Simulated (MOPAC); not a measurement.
# C2H5GaOS (SMILES O=CC[S][GaH2]): AM1 (COSMO chloroform)

What is the energy change on altering one bond length of C2H5GaOS at AM1 (COSMO chloroform)? 

Program for the calculation: MOPAC 23.2.5.

6 further runs of the same task are left out: 1 that didn't finish, 5 set aside as unsound or not needed.

## Step 1: The system as given

The species is C2H5GaOS (10 atoms), meant as a singlet with charge 0. As SMILES, `O=CC[S][GaH2]`. Geometry: a GFN2-xTB relaxation, a rough one for these elements and not checked as a minimum. This is one conformer, not always the lowest.

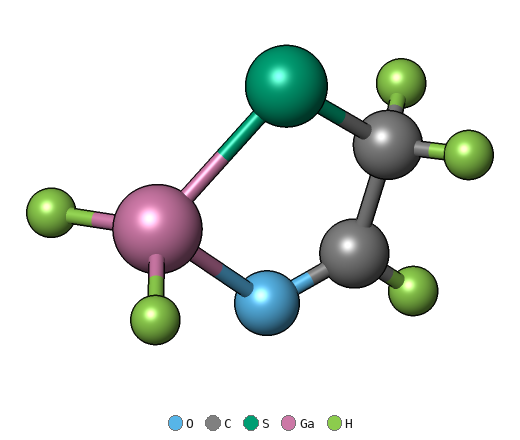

Viewed from a chosen angle; oxygen blue, carbon grey, sulfur teal, gallium pink, hydrogen green.

## Step 2: Energy and forces at AM1 (COSMO chloroform)

The input, mol.xyz:

```xyz
10
C2H5GaOS, AM1
O      0.171520     0.794150     0.997250
C      0.380520    -0.408380     1.057830
C      0.198220    -1.338250    -0.065560
S     -0.396520    -0.555580    -1.608990
Ga    -0.499670     1.584070    -0.807630
H      0.730860    -0.846290     2.005310
H      1.148760    -1.835040    -0.278440
H     -0.510640    -2.119630     0.220260
H     -1.873430     2.157870    -0.375880
H      0.650390     2.567080    -1.144150
```

The input, c2h5gaos.mop:

```
AM1 EPS=4.71 1SCF GRADIENTS AUX(PRECISION=9) THREADS=1
C2H5GaOS, AM1

O   0.17152 1  0.79415 1  0.99725 1
C   0.38052 1 -0.40838 1  1.05783 1
C   0.19822 1 -1.33825 1 -0.06556 1
S  -0.39652 1 -0.55558 1 -1.60899 1
Ga -0.49967 1  1.58407 1 -0.80763 1
H   0.73086 1 -0.84629 1  2.00531 1
H   1.14876 1 -1.83504 1 -0.27844 1
H  -0.51064 1 -2.11963 1  0.22026 1
H  -1.87343 1  2.15787 1 -0.37588 1
H   0.65039 1  2.56708 1 -1.14415 1
```

Run with:

```console
obabel mol.xyz -omop -xk "AM1 EPS=4.71 1SCF GRADIENTS AUX(PRECISION=9) THREADS=1" -O c2h5gaos.mop
mopac c2h5gaos.mop
```

c2h5gaos.out:

```text
MOPAC v23.2.5
AM1 CALCULATION RESULTS
[...]
           Empirical Formula: C2 H5 O S Ga  =    10 atoms
      MOLECULAR POINT GROUP   :   Cs
[...]
     SCF FIELD WAS ACHIEVED
[...]
          FINAL HEAT OF FORMATION =        -32.57404 KCAL/MOL =    -136.28978 KJ/MOL
          VAN DER WAALS AREA      =        128.07 SQUARE ANGSTROMS
          DIELECTRIC ENERGY       =         -0.52620 EV
          COSMO AREA              =        128.07 SQUARE ANGSTROMS
          COSMO VOLUME            =        118.65 CUBIC ANGSTROMS
          GRADIENT NORM           =        114.52924          =       36.21732 PER ATOM
          IONIZATION POTENTIAL    =          8.953447 EV
          HOMO LUMO ENERGIES (EV) =         -8.953 -1.197
          NO. OF FILLED LEVELS    =         14
          MOLECULAR WEIGHT        =        146.8559         POINT GROUP:  Cs
[...]
                             CARTESIAN COORDINATES
   1    O        0.171520000     0.794150000     0.997250000
   2    C        0.380520000    -0.408380000     1.057830000
   3    C        0.198220000    -1.338250000    -0.065560000
   4    S       -0.396520000    -0.555580000    -1.608990000
   5   Ga       -0.499670000     1.584070000    -0.807630000
   6    H        0.730860000    -0.846290000     2.005310000
   7    H        1.148760000    -1.835040000    -0.278440000
   8    H       -0.510640000    -2.119630000     0.220260000
   9    H       -1.873430000     2.157870000    -0.375880000
  10    H        0.650390000     2.567080000    -1.144150000
           Empirical Formula: C2 H5 O S Ga  =    10 atoms
[...]
              NET ATOMIC CHARGES AND DIPOLE CONTRIBUTIONS
  ATOM NO.   TYPE          CHARGE      No. of ELECS.   s-Pop       p-Pop
    1          O          -0.281326        6.2813     1.84386     4.43747
    2          C           0.266461        3.7335     1.26951     2.46403
    3          C          -0.241170        4.2412     1.23276     3.00841
    4          S          -0.469519        6.4695     1.90041     4.56911
    5         Ga           0.245576        2.7544     0.23343     2.52100
    6          H           0.183457        0.8165     0.81654
    7          H           0.166832        0.8332     0.83317
    8          H           0.166647        0.8334     0.83335
    9          H          -0.017867        1.0179     1.01787
   10          H          -0.019091        1.0191     1.01909
 DIPOLE           X         Y         Z       TOTAL
 POINT-CHG.     1.587    -1.258     4.616     5.040
 HYBRID         0.242    -0.147     0.712     0.766
 SUM            1.829    -1.405     5.327     5.805
[...]
 * JOB ENDED NORMALLY *
[...]
```

It took 0.04 s on 1 thread of Arm Neoverse N1, shared host.

## Step 3: The distorted shape

The input, mol.xyz:

```xyz
10
AM1 gradient
O      0.242185     0.872044     0.968757
C      0.451185    -0.330486     1.029337
C      0.268885    -1.260356    -0.094053
S     -0.325855    -0.477686    -1.637483
Ga    -0.429005     1.661964    -0.836123
H      0.801525    -0.768396     1.976817
H      1.219425    -1.757146    -0.306933
H     -0.510640    -2.119630     0.220260
H     -1.802765     2.235764    -0.404373
H      0.721055     2.644974    -1.172643
```

The input, mol.mop:

```
AM1 1SCF GRADIENTS EPS=4.71 SINGLET AUX(PRECISION=9) THREADS=1
AM1 gradient

O   0.24219 1  0.87204 1  0.96876 1
C   0.45119 1 -0.33049 1  1.02934 1
C   0.26888 1 -1.26036 1 -0.09405 1
S  -0.32586 1 -0.47769 1 -1.63748 1
Ga -0.42901 1  1.66196 1 -0.83612 1
H   0.80153 1 -0.76840 1  1.97682 1
H   1.21942 1 -1.75715 1 -0.30693 1
H  -0.51064 1 -2.11963 1  0.22026 1
H  -1.80276 1  2.23576 1 -0.40437 1
H   0.72106 1  2.64497 1 -1.17264 1
```

Run with:

```console
obabel mol.xyz -omop -xk "AM1 1SCF GRADIENTS EPS=4.71 SINGLET AUX(PRECISION=9) THREADS=1" -O mol.mop
mopac mol.mop
```

mol.out:

```text
MOPAC v23.2.5
AM1 CALCULATION RESULTS
[...]
           Empirical Formula: C2 H5 O S Ga  =    10 atoms
      MOLECULAR POINT GROUP   :   Cs
[...]
     SCF FIELD WAS ACHIEVED
[...]
          FINAL HEAT OF FORMATION =        -30.81330 KCAL/MOL =    -128.92283 KJ/MOL
          VAN DER WAALS AREA      =        128.67 SQUARE ANGSTROMS
          DIELECTRIC ENERGY       =         -0.53044 EV
          COSMO AREA              =        128.67 SQUARE ANGSTROMS
          COSMO VOLUME            =        119.26 CUBIC ANGSTROMS
          GRADIENT NORM           =        131.62417          =       41.62322 PER ATOM
          IONIZATION POTENTIAL    =          8.925204 EV
          HOMO LUMO ENERGIES (EV) =         -8.925 -1.185
          NO. OF FILLED LEVELS    =         14
          MOLECULAR WEIGHT        =        146.8559         POINT GROUP:  Cs
[...]
                             CARTESIAN COORDINATES
   1    O        0.242190000     0.872040000     0.968760000
   2    C        0.451190000    -0.330490000     1.029340000
   3    C        0.268880000    -1.260360000    -0.094050000
   4    S       -0.325860000    -0.477690000    -1.637480000
   5   Ga       -0.429010000     1.661960000    -0.836120000
   6    H        0.801530000    -0.768400000     1.976820000
   7    H        1.219420000    -1.757150000    -0.306930000
   8    H       -0.510640000    -2.119630000     0.220260000
   9    H       -1.802760000     2.235760000    -0.404370000
  10    H        0.721060000     2.644970000    -1.172640000
           Empirical Formula: C2 H5 O S Ga  =    10 atoms
[...]
              NET ATOMIC CHARGES AND DIPOLE CONTRIBUTIONS
  ATOM NO.   TYPE          CHARGE      No. of ELECS.   s-Pop       p-Pop
    1          O          -0.283024        6.2830     1.84384     4.43918
    2          C           0.267136        3.7329     1.26906     2.46380
    3          C          -0.255548        4.2555     1.24869     3.00686
    4          S          -0.468630        6.4686     1.89987     4.56876
    5         Ga           0.245244        2.7548     0.23353     2.52122
    6          H           0.182469        0.8175     0.81753
    7          H           0.166337        0.8337     0.83366
    8          H           0.185585        0.8144     0.81441
    9          H          -0.019272        1.0193     1.01927
   10          H          -0.020297        1.0203     1.02030
 DIPOLE           X         Y         Z       TOTAL
 POINT-CHG.     1.466    -1.461     4.656     5.095
 HYBRID         0.273    -0.108     0.700     0.759
 SUM            1.739    -1.570     5.356     5.846
[...]
 * JOB ENDED NORMALLY *
[...]
```

It took 0.04 s on 1 thread of Arm Neoverse N1, shared host.

## Step 4: Outcome

Level: AM1 (COSMO chloroform).

```
                                                         quantity           value
                                       first shape: dipole moment          5.81 D
                                         first shape: HOMO energy        -8.95 eV
                                         first shape: LUMO energy        -1.20 eV
                                       first shape: HOMO–LUMO gap         7.76 eV
           first shape: heat of formation at this unrelaxed shape  -32.6 kcal/mol
                            first shape: largest force on an atom      3.341 eV/Å
                                   distorted shape: dipole moment          5.85 D
                                     distorted shape: HOMO energy        -8.93 eV
                                     distorted shape: LUMO energy        -1.19 eV
                                   distorted shape: HOMO–LUMO gap         7.74 eV
       distorted shape: heat of formation at this unrelaxed shape  -30.8 kcal/mol
                        distorted shape: largest force on an atom      3.375 eV/Å
energy change with the C3–H8 bond stretched from 1.093 to 1.202 Å        0.076 eV
```

What this shows: With the C3–H8 bond stretched from 1.093 to 1.202 Å the energy rises by 0.08 eV (1.8 kcal/mol). The first shape isn't relaxed at this level, so the change isn't measured from a minimum. The largest force (first shape) is 3.34 eV/Å: the shape isn't a stationary point for this species at this level.
